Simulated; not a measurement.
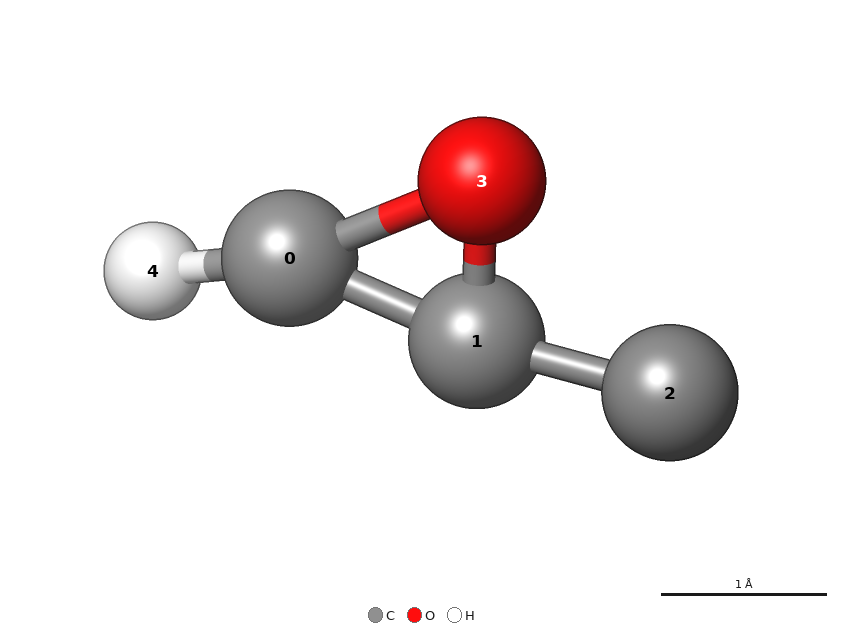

The structure as it stands in the input. Atoms are numbered from 0, in the order of the input.

Input:

```yaml
crystal:
  periodic: [false, false, false]
  atoms:
    - {symbol: C, position_ang: [-0.189464, 1.287441, -0.247752]}
    - {symbol: C, position_ang: [-0.022359, 0.058852, -0.022529]}
    - {symbol: C, position_ang: [0.378868, -1.104546, 0.390796]}
    - {symbol: O, position_ang: [0.918966, 0.510824, 0.147659]}
    - {symbol: H, position_ang: [-0.820617, 1.952393, -0.815099]}
basis:
  gaussian: {orbitals: def2-SVP}
magnetization: {spin_polarized: true, initial_magnetization: 1}
hamiltonian: {xc: pbe, dispersion: d4}
relax: {f_tol: 0.03, max_steps: 250}
```

It was started with:

```sh
dft run in.yaml --threads 2 --pin off --events-out ev --progress --plain --max-ram 4352MiB
```

What the program printed (its end):

```
mean field -5158.59722659 eV, -189.5749514542 hartree, gradient 2.8e-5 eV, S^2 0.758650; 6 other end points of the search recorded, 0 dependent functions left out
the calculation of the forces begins
reference -5158.59724637 eV, -189.5749521813 hartree; 14, 13 occupied and 47, 48 virtual orbitals, 675 factors
Total energy: -5158.67236983 eV, -189.5777129175 hartree
Atom 0 at     0.131127     1.115625    -0.227277 Å, force    -0.005224     0.000981    -0.002317 eV/Å
Atom 1 at     0.048556    -0.281725     0.104492 Å, force     0.000528    -0.000575     0.000970 eV/Å
Atom 2 at    -0.291159    -1.477838     0.275107 Å, force    -0.000904    -0.004937     0.000514 eV/Å
Atom 3 at     1.136498     1.767538     0.027870 Å, force     0.002747     0.003497     0.000018 eV/Å
Atom 4 at    -0.759628     1.581364    -0.727118 Å, force     0.002853     0.001034     0.000815 eV/Å
Dipole moment:    -0.211572     0.204993    -0.143555 e Å
```

The run behind this (5 atoms in its input) took 23 s of wall time on 2 threads of Arm Neoverse V2. The host was shared, so the time is rough. The program was a development build.
